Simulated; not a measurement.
# Single-point calculation, with input and output: Mo2N

- system: Mo2N (slab, 6 atoms in the cell)
- method: DFT PBE+D3(BJ), scalar-relativistic, plane waves, PAW, PAW set soft_1, no spin polarisation

Figures and captions count atoms from 1; the log counts them from 0 in places.

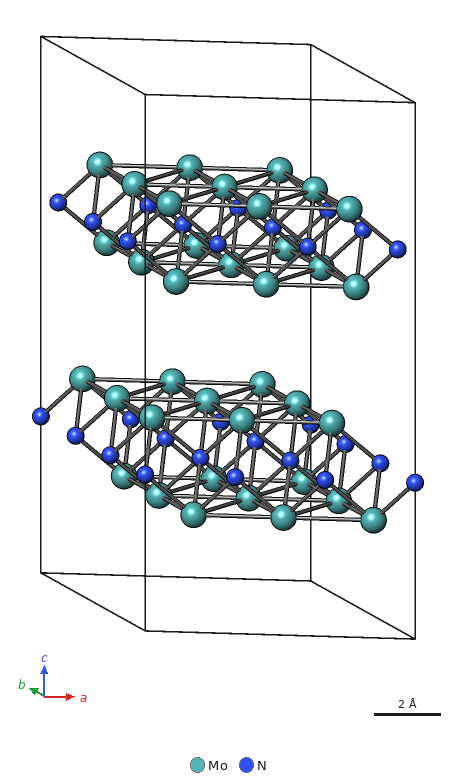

*The structure as given in the input (ball-and-stick view of the 3 × 3 repeat of the cell, with the vacuum cut short, seen slightly off an axis).*

Near neighbours in the crystal (not all of them lie inside the picture): Mo has 6 Mo at 2.77 Å and 3 N at 2.13 Å; N has 6 Mo at 2.13 Å.

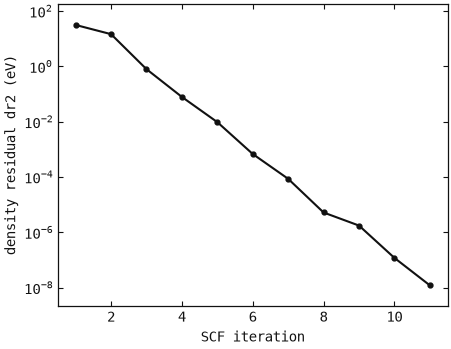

*Convergence of the self-consistent field: density residual dr2 against the SCF iteration.*

The residual falls at every step.

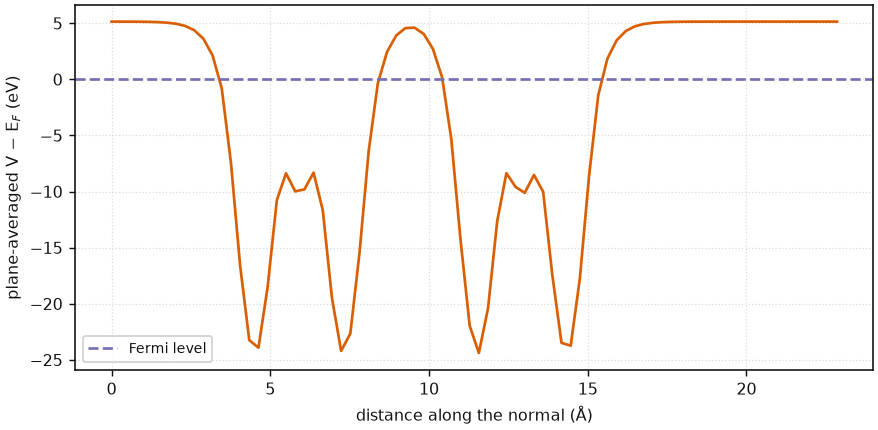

*Plane average of the electrostatic potential energy of an electron across the cell, from the Fermi level.*

The vacuum level lies 5.15 eV above the Fermi level.

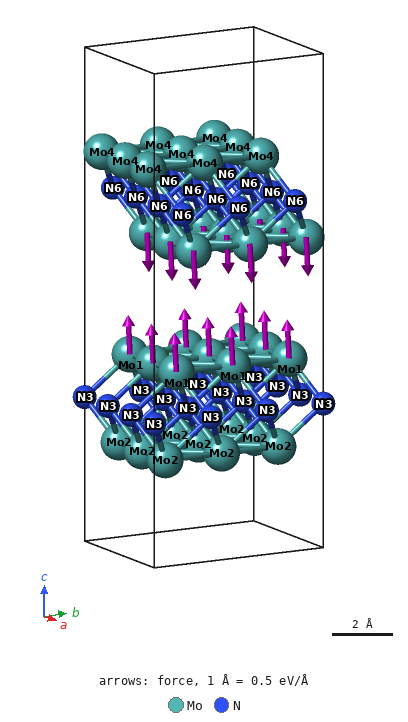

*Forces on the atoms as pink arrows (ball-and-stick view of the 3 × 3 repeat of the cell, with the vacuum cut short, seen slightly off an axis; atoms are numbered from 1 in the order of the input); the smallest are left out.*

The largest act on Mo1, Mo5 (0.67 eV/Å). The geometry is not a stationary point of this energy.

The input and output of the run follow.

Input:
```yaml
crystal:
  lattice:
    - [2.7716718096, 0.0, 0.0]
    - [-1.3858359048, 2.4003381981, 0.0]
    - [0.0, 0.0, 23.141747212]
  atoms:
    - { symbol: Mo, position: [0.3333333333, 0.6666666667, 0.3163492168] }
    - { symbol: Mo, position: [0.6666666667, 0.3333333333, 0.1944537704] }
    - { symbol: "N", position: [0.0, 0.0, 0.2554014936] }
    - { symbol: Mo, position: [0.3333333333, 1.1666666667, 0.6197348489] }
    - { symbol: Mo, position: [0.6666666667, 0.8333333333, 0.4978394026] }
    - { symbol: "N", position: [0.0, 0.5, 0.5587871257] }
basis:
  ecutwfc: 420
kpoints:
  mp_grid: { grid: [12, 12, 1] }
hamiltonian:
  xc: pbe
  pseudopotentials: { kind: paw, paw: { folder: soft_1 } }
  dispersion: d3bj
scf:
  occupations: { method: gaussian, width: 0.1 }
output:
  forces: true
  eigenvalues: true
efield:
  axis: 3
  dipole_correction: true
  ramp_width: 0.04
```

Launch command:
```bash
dft run input.yaml --threads 2 --pin off --max-ram 6144MiB --backend cpu --events-out ev --progress --plain --runs-dir out
```

The program's output:
```
Engine: dft, x86_64-unknown-linux-gnu
Pseudopotentials: kind: paw
Pseudopotential: Mo, paw, valence charge 14, recommended cutoff 420 eV (normal), [file]
Pseudopotential: N, paw, valence charge 5, recommended cutoff 420 eV (normal), [file]
Functional definition: PBE
  parameter kappa = 0.804
  parameter beta = 0.06672455060314922
  exchange = pbe_x(kappa = kappa, mu = beta*pi^2/3)
  correlation = pbe_c(beta = beta)
Crystal: 6 atoms, lattice volume = 153.961 Å³
Basis set: ecut = 420 eV, 3017 PW (Γ), exchange–correlation on 40×40×320 points (8 copies of the dense FFT grid, shifted against one another)
Bands: 40, of which v1, the nominal top of the filled ones, is band 33 counted from 1 (32 counted from 0)
Symmetry: 2 space group operations
k-points: 43 of 144 (time reversal used)
Non-local potential: Mo, projectors of the file, l = 0: 3, l = 1: 2, l = 2: 2, l = 3: 1
Non-local potential: N, projectors of the file, l = 0: 2, l = 1: 2, l = 2: 1
PAW form: soft (Blöchl's): semilocal exchange-correlation on the pseudo side does not see the compensation charge
PAW one-centre angular grid: Mo, 590 points (default); XC on 64 Gauss nodes
PAW one-centre angular grid: N, 110 points (default); XC on 64 Gauss nodes
Initial density: superposition of atomic densities (neutral atoms: chi_scale 0, normalization atom)
Initial wavefunctions: pseudopotential atomic-orbital guess
Functional: x = pbe(κ = 0.804, μ = 0.2195149727645171), c = pbe(β = 0.06672455060314922)
SCF iter   1: F=—  HF=-20597.779152 eV  |F-HF|=—  |Δ(HF+E_count)|=         —  Δρ=1.22e-1  dr2=3.12e1  ethr=3.10e-3  p=-0.000 e·Å  D=-6.01e-7 V/Å  ΔV_dip=0.00 eV  dr2_dipole=1.36e-9  V_vac-E_F(+/−)=5.83/5.83 eV  ⟨swp⟩=7.9  Hψ=8478  notcnv=0
efield: sawtooth ramp at fractional position 0.8871 (placed from the atoms, in the widest stretch of the axis that holds none; the zero of the levels goes with the place), width 0.0400; the density the first Hamiltonian is built on has a dipole p = -0.000 e·Å; the dipole correction subtracts the counter field D = -6.01e-7 V/Å, which shifts the + side's vacuum level by +0.00 eV against the − side's; the planar-averaged density in the ramp window peaks in size at 2.2e-6 e/Å³
preconditioner: auto → LDOS  [metal: Δε(μ)=0.007 eV  Ē_g=7.820 eV  σ=0.100 eV  W_gap=0.04  n_scr=16 (ndim 8)  ℏωp=17.4 eV  f_vac=0.403  D(μ)=4.39/eV (n_scr^D=16)  β→1.0]
SCF iter   2: F=—  HF=-20592.066703 eV  |F-HF|=—  |Δ(HF+E_count)|=    5.71e0  Δρ=7.46e-2  dr2=1.45e1  ethr=3.10e-3  p=0.000 e·Å  D=3.08e-4 V/Å  ΔV_dip=-0.01 eV  dr2_dipole=8.29e-4  V_vac-E_F(+/−)=5.79/5.80 eV  ⟨swp⟩=4.0  Hψ=4760  notcnv=0  defer=98
SCF iter   3: F=—  HF=-20590.515674 eV  |F-HF|=—  |Δ(HF+E_count)|=    1.55e0  Δρ=1.33e-2  dr2=7.88e-1  ethr=3.10e-3  p=-0.000 e·Å  D=-3.76e-4 V/Å  ΔV_dip=0.01 eV  dr2_dipole=6.81e-6  V_vac-E_F(+/−)=5.47/5.46 eV  ⟨swp⟩=3.4  Hψ=4018  notcnv=0  defer=76
SCF iter   4: F=—  HF=-20590.462299 eV  |F-HF|=—  |Δ(HF+E_count)|=   5.34e-2  Δρ=5.65e-3  dr2=7.79e-2  ethr=1.19e-3  p=0.000 e·Å  D=1.02e-5 V/Å  ΔV_dip=-0.00 eV  dr2_dipole=5.63e-8  V_vac-E_F(+/−)=5.27/5.27 eV  ⟨swp⟩=2.6  Hψ=3254  notcnv=0  defer=79
SCF iter   5: F=—  HF=-20590.448384 eV  |F-HF|=—  |Δ(HF+E_count)|=   1.39e-2  Δρ=1.78e-3  dr2=9.57e-3  ethr=1.18e-4  p=-0.000 e·Å  D=-2.14e-4 V/Å  ΔV_dip=0.00 eV  dr2_dipole=1.54e-5  V_vac-E_F(+/−)=5.22/5.21 eV  ⟨swp⟩=2.3  Hψ=2640  notcnv=0  defer=79
SCF iter   6: F=—  HF=-20590.447173 eV  |F-HF|=—  |Δ(HF+E_count)|=   1.21e-3  Δρ=3.62e-4  dr2=6.74e-4  ethr=1.45e-5  p=-0.000 e·Å  D=-7.26e-5 V/Å  ΔV_dip=0.00 eV  dr2_dipole=1.95e-6  V_vac-E_F(+/−)=5.18/5.18 eV  ⟨swp⟩=2.8  Hψ=3152  notcnv=0  defer=79
SCF iter   7: F=—  HF=-20590.447211 eV  |F-HF|=—  |Δ(HF+E_count)|=   3.72e-5  Δρ=1.51e-4  dr2=8.53e-5  ethr=1.02e-6  p=-0.000 e·Å  D=-5.64e-5 V/Å  ΔV_dip=0.00 eV  dr2_dipole=8.39e-9  V_vac-E_F(+/−)=5.16/5.16 eV  ⟨swp⟩=2.5  Hψ=2902  notcnv=0  defer=79
SCF iter   8: F=—  HF=-20590.447213 eV  |F-HF|=—  |Δ(HF+E_count)|=   2.60e-6  Δρ=4.12e-5  dr2=5.17e-6  ethr=1.29e-7  p=-0.000 e·Å  D=-2.68e-5 V/Å  ΔV_dip=0.00 eV  dr2_dipole=1.22e-8  V_vac-E_F(+/−)=5.15/5.15 eV  ⟨swp⟩=2.5  Hψ=2658  notcnv=0  defer=79
SCF iter   9: F=—  HF=-20590.447215 eV  |F-HF|=—  |Δ(HF+E_count)|=   1.31e-6  Δρ=1.77e-5  dr2=1.74e-6  ethr=7.83e-9  p=-0.000 e·Å  D=-1.44e-5 V/Å  ΔV_dip=0.00 eV  dr2_dipole=7.63e-10  V_vac-E_F(+/−)=5.15/5.15 eV  ⟨swp⟩=2.9  Hψ=3188  notcnv=0  defer=79
SCF iter  10: F=—  HF=-20590.447215 eV  |F-HF|=—  |Δ(HF+E_count)|=   4.51e-8  Δρ=6.22e-6  dr2=1.18e-7  ethr=2.64e-9  p=-0.000 e·Å  D=-2.95e-6 V/Å  ΔV_dip=0.00 eV  dr2_dipole=1.71e-9  V_vac-E_F(+/−)=5.15/5.15 eV  ⟨swp⟩=2.5  Hψ=2261  notcnv=0  defer=79
SCF iter  11: F=-20590.447215 eV  HF=-20590.447215 eV  |F-HF|=7.27e-9  |Δ(HF+E_count)|=   8.84e-9  Δρ=1.63e-6  dr2=1.20e-8  ethr=1.52e-10  p=-0.000 e·Å  D=-1.69e-6 V/Å  ΔV_dip=0.00 eV  dr2_dipole=1.08e-10  V_vac-E_F(+/−)=5.15/5.15 eV  ⟨swp⟩=13.8  Hψ=9017  notcnv=0
SCF 1 converged in 11 iterations: F = -20590.447215 eV  dr2 = 1.20e-8
  greatest PAW one-centre occupation: 0.999 electrons in one spin orbital (limit 2), on the Mo atom at site 3 (counted from 0), in its partial waves of l = 0
SCF converged after 11 iterations
Free energy (F): -20590.447215 eV
Harris-Foulkes:  -20590.447215 eV  (|F-HF|=7.27e-9)
Internal energy: -20590.424175 eV  (E = F + TS)
E sigma→0 (E₀):  -20590.435695 eV
Entropy (-TS):   -0.023039 eV (-3.840 meV/atom)
Fermi energy:    7.089622 eV
Dipole field:    D = -0.000018 V/Å  (p = -0.000015 e·Å, saw-weighted, corrected)
Work function:   Φ+ = 5.1451 eV   Φ− = 5.1448 eV
Levels:          The Fermi level and band energies are counted from a zero that moves with the ramp; work functions are not
--- Per-component energies (eV) ---
  E_band       = -1048.774759
  E_kinetic    = 1944.603518
  E_local      = -49569.923718  (includes V_loc(G=0)·N_el)
  E_nonlocal   = 666.427653
  E_hartree    = 23806.592680
  E_xc         = -819.536825
  E_vxc        = -1023.960439  (∫ρ·V_xc dr)
  E_paw        = -13103.546900  (= ΣΔE_a)
  E_vpaw       = -679.095997  (= ΣTr[D̂ρ^β])
  E_aug_tail   = 0.002024  (compensation charges beyond the density's cutoff)
  E_efield     = 0.000000  (sawtooth field / dipole correction)
  E_vefield    = 0.000000  (∫n·V_field dr)
  E_ewald      = 16487.265551
  E_disp       = -2.308159  (pairwise vdW)
  E_smearing   = -0.023039  (= −TS)
  E_closure    = -0.000000  (closes the sum)
  Σ components = -20590.447215   (vs F -20590.447215, Δ=0.00e0)
--- Forces (eV/Å), atoms counted from 1 ---
  atom   1  Mo    -0.03893766    -0.02248067     0.66793045
  atom   2  Mo     0.00090646     0.00052335     0.03844683
  atom   3  N     -0.00417205    -0.00240874     0.03366232
  atom   4  Mo    -0.00090648    -0.00052335    -0.03844798
  atom   5  Mo     0.03893769     0.02248068    -0.66793279
  atom   6  N      0.00417208     0.00240875    -0.03363993
  max |Σ_I F_I| component: 1.89e-5 eV/Å
--- Band table (eV; the first three rows and the last of 43) ---
  k-point 0: bands = ["-54.4388", "-54.4387", "-54.4085", "-54.4085", "-28.8799", "-28.8780", "-28.5529", "-28.5511", "-27.7918", "-27.7918", "-27.7900", "-27.7900", "-27.7753", "-27.7753", "-27.7745", "-27.7745", "-9.8609", "-9.8584", "-0.7230", "-0.7008", "2.5774", "2.5776", "2.5783", "2.5788", "2.9152", "2.9466", "4.8492", "5.9398", "5.9402", "5.9408", "5.9415", "6.1424", "6.1425", "6.4964", "6.5423", "7.5619", "7.5642", "7.5656", "7.5662", "8.1642"]
  k-point 1: bands = ["-54.4257", "-54.4256", "-54.3962", "-54.3962", "-28.8607", "-28.8588", "-28.5427", "-28.5409", "-27.8801", "-27.8800", "-27.8614", "-27.8614", "-27.8117", "-27.8117", "-27.7924", "-27.7924", "-9.7905", "-9.7883", "-0.5382", "-0.5189", "2.2015", "2.2206", "2.5829", "2.5829", "3.1343", "3.1669", "4.9324", "5.3806", "5.3833", "6.1591", "6.1644", "6.1760", "6.1761", "6.5829", "6.5950", "7.1663", "7.3717", "7.4571", "7.4571", "7.9456"]
  k-point 2: bands = ["-54.3898", "-54.3897", "-54.3623", "-54.3623", "-28.8085", "-28.8068", "-28.5156", "-28.5140", "-28.1177", "-28.1176", "-28.0919", "-28.0918", "-27.8683", "-27.8683", "-27.8417", "-27.8417", "-9.6034", "-9.6020", "-0.1170", "-0.1058", "1.3632", "1.3909", "2.5473", "2.5474", "3.5814", "3.6245", "4.7839", "4.8308", "5.0351", "5.7704", "5.9248", "6.3900", "6.7333", "6.8572", "6.8572", "7.0711", "7.3332", "7.5184", "7.5184", "8.2744"]
  k-point 42: bands = ["-54.2388", "-54.2388", "-54.2223", "-54.2223", "-29.0615", "-29.0615", "-28.9993", "-28.9991", "-28.5194", "-28.5184", "-28.4237", "-28.4232", "-28.0905", "-28.0904", "-28.0446", "-28.0446", "-8.8929", "-8.8925", "-1.1294", "-1.1235", "-0.0792", "-0.0747", "1.9817", "1.9836", "2.4853", "2.4885", "5.0548", "5.0630", "6.2416", "6.3837", "7.4432", "7.5080", "8.0961", "8.1251", "8.1518", "8.3040", "9.3466", "9.5221", "10.2918", "10.3088"]
```

Summary:

```tsv
quantity	value
outcome	converged
electrons treated	66
free energy	−20590.4472 eV
work function, top face	5.15 eV
work function, bottom face	5.14 eV
Fermi energy	7.090 eV
gap on the k-point mesh	none (metallic)
work function (upper face)	5.15 eV
largest force (length of the vector)	0.669 eV/Å
hardware	2 threads of Intel Xeon (Granite Rapids), 32 GiB of memory available, shared host
wall time	9.2 s (CPU time 18 s)
peak memory	0.5 GiB
```
